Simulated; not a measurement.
**Run report: C$_{4}$BrCoO$_{4}$, geometry relaxation (part 2 of 2)**

The same run, continued: C$_{4}$BrCoO$_{4}$ (CoBr(CO)4), multiplicity 3; UKS PBE0-D4/def2-SVP. The geometry: PBE0-D4/def2-SVP start.

Geometry of the input (Å):
```
Co -0.0008  0.0007  0.0925
Br -0.0038  -0.0024  2.4937
C  -0.0001  0.0049  -1.6680
O  0.0003  0.0078  -2.8047
C  1.8107  -0.0012  0.2439
O  2.9371  -0.0037  0.3891
C  -0.9071  1.5689  0.2446
O  -1.4706  2.5443  0.3894
C  -0.9030  -1.5706  0.2388
O  -1.4627  -2.5486  0.3808
```

Trajectory as extended XYZ, continued
```
10
Properties=species:S:1:pos:R:3:forces:R:3 step=5 energy=-119960.45448
Co   -0.1715   -0.0082   -0.0330    0.0749   0.0873   0.2855
Br   -0.6495    0.0032    2.5396   -0.0206  -0.0063  -0.2695
C    -0.2260    0.0054   -1.9475   -0.0661  -0.0051  -0.0197
O    -0.1909    0.0099   -3.0818    0.0188  -0.0007   0.1133
C     1.7033   -0.0053    0.2662   -0.0468   0.0024  -0.1567
O     2.8086   -0.0020    0.5121   -0.0370  -0.0016   0.0703
C    -0.6464    1.9037    0.3145   -0.1538   0.3378   0.0645
O    -1.0070    2.9470    0.5753    0.2035  -0.4039  -0.0840
C    -0.6320   -1.9039    0.3001   -0.1513  -0.3357   0.0595
O    -0.9886   -2.9497    0.5546    0.1784   0.3258  -0.0632
10
Properties=species:S:1:pos:R:3:forces:R:3 step=6 energy=-119960.49431
Co   -0.1823   -0.0018    0.0062    0.1270   0.0260   0.0410
Br   -0.8305   -0.0042    2.4710   -0.0296  -0.0007  -0.1048
C    -0.2751    0.0052   -1.9112   -0.0926   0.0004   0.0251
O    -0.2427    0.0065   -3.0449    0.0189  -0.0004   0.0386
C     1.6957   -0.0021    0.2433   -0.1117   0.0071  -0.0401
O     2.8002   -0.0034    0.4928    0.0310  -0.0010   0.0310
C    -0.5980    1.9345    0.3109   -0.0884   0.3063   0.0721
O    -0.8991    2.9945    0.5762    0.1234  -0.3094  -0.0696
C    -0.5866   -1.9326    0.2993   -0.1051  -0.3560   0.0762
O    -0.8816   -2.9966    0.5564    0.1271   0.3277  -0.0695
10
Properties=species:S:1:pos:R:3:forces:R:3 step=7 energy=-119960.51427
Co   -0.1649   -0.0006    0.0238   -0.0812   0.0081  -0.0137
Br   -1.0090   -0.0051    2.3976   -0.0029  -0.0044  -0.0735
C    -0.3381    0.0062   -1.8910    0.0578  -0.0122   0.0211
O    -0.3264    0.0078   -3.0252   -0.0270   0.0038   0.0560
C     1.7062    0.0025    0.2400   -0.0305  -0.0120  -0.0143
O     2.8080    0.0006    0.5055    0.0020   0.0049  -0.0075
C    -0.5420    1.9551    0.3075    0.0054   0.1002   0.0405
O    -0.8043    3.0213    0.5807    0.0325  -0.0690  -0.0220
C    -0.5371   -1.9588    0.2978    0.0084  -0.1216   0.0372
O    -0.7922   -3.0289    0.5634    0.0355   0.1023  -0.0238
10
Properties=species:S:1:pos:R:3:forces:R:3 step=8 energy=-119960.52291
Co   -0.1934    0.0056    0.0347   -0.0069  -0.0200  -0.0911
Br   -1.1860   -0.0185    2.3155   -0.0220   0.0181  -0.0053
C    -0.3790    0.0023   -1.8750    0.0219   0.0239   0.1187
O    -0.3657    0.0009   -3.0086   -0.0306  -0.0057  -0.0229
C     1.6755    0.0039    0.2190    0.0963  -0.0007   0.0883
O     2.7785   -0.0001    0.4830   -0.0117   0.0019  -0.0507
C    -0.4831    1.9904    0.3226   -0.0591   0.0680  -0.0068
O    -0.6889    3.0658    0.6075    0.0314  -0.0930  -0.0101
C    -0.4800   -1.9861    0.3110   -0.0394  -0.0484  -0.0184
O    -0.6779   -3.0642    0.5902    0.0200   0.0559  -0.0018
10
Properties=species:S:1:pos:R:3:forces:R:3 step=9 energy=-119960.52642
Co   -0.1763   -0.0018    0.0479   -0.0524  -0.0082  -0.0101
Br   -1.3015    0.0105    2.2646    0.0125  -0.0322  -0.0409
C    -0.3940    0.0076   -1.8474    0.0702  -0.0240  -0.0044
O    -0.4051    0.0123   -2.9813   -0.0501   0.0078  -0.0119
C     1.7004   -0.0010    0.2112    0.0504  -0.0033   0.1074
O     2.8074   -0.0022    0.4587   -0.0433   0.0029  -0.0692
C    -0.4662    1.9908    0.3257    0.0071   0.0691   0.0262
O    -0.6632    3.0671    0.6130    0.0054  -0.0627  -0.0186
C    -0.4565   -2.0021    0.3128   -0.0073  -0.0351   0.0410
O    -0.6450   -3.0812    0.5947    0.0075   0.0856  -0.0194
10
Properties=species:S:1:pos:R:3:forces:R:3 step=10 energy=-119960.52469 accepted=F
Co   -0.1618   -0.0008    0.0589    0.0383  -0.0067   0.0415
Br   -1.3663   -0.0053    2.2246   -0.0569   0.0098   0.0417
C    -0.3479   -0.0013   -1.8373   -0.0390   0.0307   0.0409
O    -0.4471    0.0135   -2.9670    0.0255  -0.0142   0.0015
C     1.7134   -0.0014    0.2602   -0.1807   0.0088  -0.2067
O     2.8381    0.0025    0.3873    0.2174  -0.0041   0.1168
C    -0.4502    1.9937    0.3336    0.0455  -0.3152  -0.0941
O    -0.6715    3.0638    0.6140   -0.0544   0.3109   0.0845
C    -0.4512   -1.9929    0.3349    0.0932   0.3897  -0.1575
O    -0.6556   -3.0717    0.5907   -0.0889  -0.4098   0.1314
10
Properties=species:S:1:pos:R:3:forces:R:3 step=11 energy=-119960.53057
Co   -0.1701   -0.0006    0.0519    0.0032  -0.0041   0.0026
Br   -1.3305   -0.0058    2.2464   -0.0145   0.0008  -0.0057
C    -0.3758    0.0036   -1.8433    0.0198   0.0096  -0.0442
O    -0.4240    0.0122   -2.9767   -0.0161  -0.0052   0.0465
C     1.7070   -0.0008    0.2292    0.0501   0.0070   0.0006
O     2.8229   -0.0001    0.4312   -0.0444  -0.0020  -0.0100
C    -0.4591    1.9927    0.3284    0.0007   0.0005   0.0072
O    -0.6656    3.0672    0.6134    0.0007  -0.0053  -0.0007
C    -0.4535   -1.9950    0.3216    0.0073   0.0075  -0.0064
O    -0.6513   -3.0733    0.5978   -0.0069  -0.0088   0.0101
10
Properties=species:S:1:pos:R:3:forces:R:3 step=12 energy=-119960.53285
Co   -0.1524   -0.0007    0.0595    0.0010  -0.0012  -0.0030
Br   -1.4156   -0.0070    2.1939   -0.0134  -0.0002   0.0007
C    -0.3723    0.0043   -1.8327    0.0018   0.0034  -0.0062
O    -0.4570    0.0101   -2.9637   -0.0042  -0.0021   0.0201
C     1.7279    0.0007    0.2222    0.0051   0.0020   0.0041
O     2.8471    0.0017    0.4037   -0.0058  -0.0006  -0.0069
C    -0.4397    1.9952    0.3422    0.0068  -0.0046  -0.0025
O    -0.6570    3.0673    0.6285    0.0013  -0.0014  -0.0017
C    -0.4341   -1.9985    0.3330    0.0083   0.0061  -0.0053
O    -0.6467   -3.0731    0.6134   -0.0007  -0.0014   0.0006
10
Properties=species:S:1:pos:R:3:forces:R:3 step=13 energy=-119960.53439
Co   -0.1352    0.0003    0.0776   -0.0288  -0.0018   0.0345
Br   -1.5437   -0.0108    2.1234    0.0362   0.0053  -0.0657
C    -0.3790    0.0043   -1.8075   -0.0165   0.0029  -0.1207
O    -0.5082    0.0068   -2.9350    0.0148  -0.0010   0.1131
C     1.7486    0.0020    0.2202    0.0653   0.0013   0.0075
O     2.8730    0.0029    0.3691   -0.0514  -0.0004  -0.0113
C    -0.4058    2.0025    0.3540   -0.0175  -0.0036   0.0337
O    -0.6278    3.0748    0.6353    0.0070  -0.0121  -0.0116
C    -0.4008   -2.0044    0.3433   -0.0151   0.0082   0.0309
O    -0.6211   -3.0784    0.6197    0.0060   0.0012  -0.0105
10
Properties=species:S:1:pos:R:3:forces:R:3 step=14 energy=-119960.53521
Co   -0.1197   -0.0015    0.0869   -0.0301   0.0012   0.0312
Br   -1.6233    0.0000    2.0632    0.0290  -0.0151  -0.0458
C    -0.3770    0.0047   -1.7952   -0.0365  -0.0101  -0.1836
O    -0.5354    0.0067   -2.9196    0.0350   0.0036   0.1899
C     1.7677    0.0022    0.2143    0.0928  -0.0058   0.0054
O     2.8958    0.0041    0.3364   -0.0961   0.0017  -0.0117
C    -0.3919    1.9996    0.3718    0.0103  -0.0296   0.0038
O    -0.6194    3.0710    0.6514   -0.0045   0.0295   0.0002
C    -0.3855   -2.0065    0.3592   -0.0016   0.0229   0.0165
O    -0.6113   -3.0803    0.6317    0.0018   0.0016  -0.0059
10
Properties=species:S:1:pos:R:3:forces:R:3 step=15 energy=-119960.53564
Co   -0.1122    0.0021    0.0929   -0.0275  -0.0031   0.0179
Br   -1.6730   -0.0207    2.0239    0.0199   0.0227  -0.0280
C    -0.3776    0.0046   -1.7876   -0.0249   0.0055  -0.0773
O    -0.5451    0.0042   -2.9098    0.0206  -0.0010   0.0933
C     1.7774    0.0030    0.2047    0.0344   0.0056   0.0171
O     2.9063    0.0036    0.3141   -0.0379  -0.0020  -0.0122
C    -0.3811    2.0023    0.3842    0.0023  -0.0050   0.0035
O    -0.6094    3.0753    0.6585    0.0008  -0.0184  -0.0036
C    -0.3779   -2.0005    0.3739    0.0131   0.0090  -0.0091
O    -0.6074   -3.0739    0.6452   -0.0007  -0.0134  -0.0017
10
Properties=species:S:1:pos:R:3:forces:R:3 step=16 energy=-119960.53607
Co   -0.1125    0.0005    0.0963   -0.0164  -0.0020   0.0119
Br   -1.6854   -0.0101    2.0144    0.0100   0.0039  -0.0153
C    -0.3793    0.0042   -1.7832   -0.0121   0.0012  -0.0235
O    -0.5465    0.0050   -2.9050    0.0084   0.0003   0.0322
C     1.7773    0.0025    0.2046    0.0359   0.0001   0.0121
O     2.9067    0.0036    0.3075   -0.0311  -0.0001  -0.0087
C    -0.3781    1.9992    0.3875    0.0021   0.0060  -0.0044
O    -0.6072    3.0725    0.6597   -0.0006  -0.0048   0.0003
C    -0.3736   -2.0011    0.3758    0.0029  -0.0100  -0.0032
O    -0.6013   -3.0761    0.6425    0.0008   0.0053  -0.0015
10
Properties=species:S:1:pos:R:3:forces:R:3 step=17 energy=-119960.53628
Co   -0.1111   -0.0003    0.1021    0.0000   0.0003   0.0011
Br   -1.6985   -0.0077    2.0012   -0.0008   0.0003  -0.0021
C    -0.3814    0.0043   -1.7758   -0.0011   0.0000   0.0023
O    -0.5498    0.0063   -2.8972   -0.0002   0.0003  -0.0019
C     1.7800    0.0018    0.2063   -0.0002  -0.0003   0.0007
O     2.9101    0.0029    0.2991    0.0011   0.0001  -0.0010
C    -0.3734    2.0018    0.3884    0.0005  -0.0004  -0.0001
O    -0.6077    3.0746    0.6581   -0.0002   0.0018   0.0003
C    -0.3685   -2.0044    0.3771    0.0015   0.0006   0.0000
O    -0.5998   -3.0793    0.6408   -0.0007  -0.0027   0.0006
10
Properties=species:S:1:pos:R:3:forces:R:3 step=18 energy=-119960.53636
Co   -0.1069   -0.0005    0.1078    0.0001   0.0008   0.0019
Br   -1.7290   -0.0071    1.9768    0.0041  -0.0007  -0.0063
C    -0.3831    0.0044   -1.7684    0.0010  -0.0009   0.0028
O    -0.5589    0.0068   -2.8886   -0.0018   0.0005  -0.0038
C     1.7854    0.0016    0.2047    0.0093  -0.0002   0.0002
O     2.9165    0.0027    0.2860   -0.0073   0.0001  -0.0003
C    -0.3658    2.0030    0.3939   -0.0046   0.0028   0.0042
O    -0.6029    3.0757    0.6611    0.0020  -0.0037  -0.0016
C    -0.3608   -2.0058    0.3827   -0.0045  -0.0032   0.0043
O    -0.5946   -3.0808    0.6439    0.0017   0.0045  -0.0014
10
Properties=species:S:1:pos:R:3:forces:R:3 step=19 energy=-119960.53639
Co   -0.1016   -0.0005    0.1118   -0.0002   0.0009  -0.0009
Br   -1.7553   -0.0073    1.9517   -0.0012  -0.0005   0.0014
C    -0.3845    0.0045   -1.7627    0.0047  -0.0009  -0.0019
O    -0.5682    0.0070   -2.8817   -0.0023   0.0004   0.0025
C     1.7919    0.0017    0.2026    0.0058  -0.0005  -0.0012
O     2.9236    0.0028    0.2749   -0.0085   0.0002   0.0002
C    -0.3601    2.0031    0.3999    0.0005  -0.0010   0.0002
O    -0.5995    3.0757    0.6657    0.0003  -0.0006  -0.0003
C    -0.3551   -2.0061    0.3888    0.0005   0.0001   0.0005
O    -0.5914   -3.0808    0.6489    0.0003   0.0019  -0.0005
```

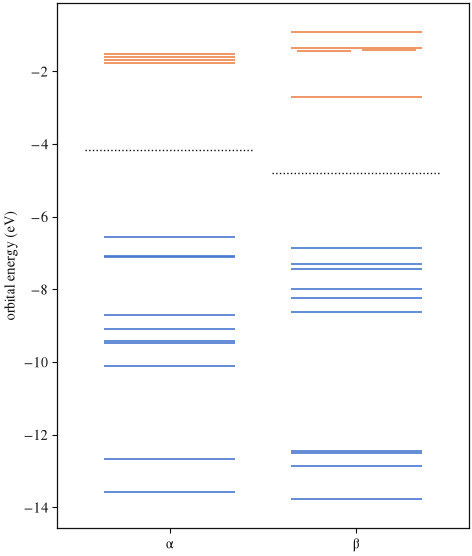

*Orbital energies near the frontier for α and β spins; the dotted line parts filled from empty levels, and levels within 0.02 eV of each other stand side by side.*

α: highest filled −6.57 eV, lowest empty −1.76 eV, 4.81 eV apart; β: highest filled −6.87 eV, lowest empty −2.70 eV, 4.17 eV apart.

Key numbers

| quantity | value |
| --- | --- |
| outcome | converged |
| total energy | −119960.5364 eV |
| mean-field energy | −119960.2210 eV |
| dispersion energy | −0.3155 eV |
| ⟨S²⟩ | 2.055 |
| HOMO (either spin) | −6.57 eV |
| LUMO (either spin) | −2.70 eV |
| largest force (length of the vector) at the end | 0.008 eV/Å |
| dipole moment | 4.20 D |
| wall time | 2.5 min (CPU time 9.5 min) |
| peak memory | 0.98 GiB |

Hardware: 4 threads of Arm Neoverse V2. The host was shared, and the program was a development build.
